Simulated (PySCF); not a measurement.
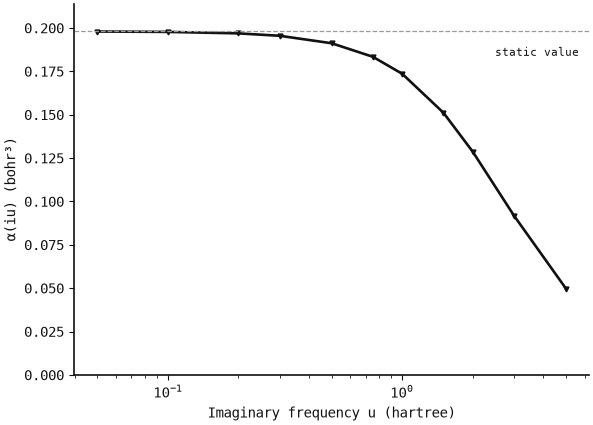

Dipole polarisability at imaginary frequency of Li⁺ (1s²). Coupled response at the r2SCAN0 level; PySCF, dyall-av3z, spin-free X2C-1e, unrestricted single determinants, no spin-orbit coupling.

**Give the static polarisability, its fall-off and C₆.**

The static dipole polarisability is 0.198 bohr³; α(iu) falls to half of it near u = 2.8 hartree. The Casimir–Polder integral gives C₆ = 0.0823 hartree bohr⁶ for two such species.
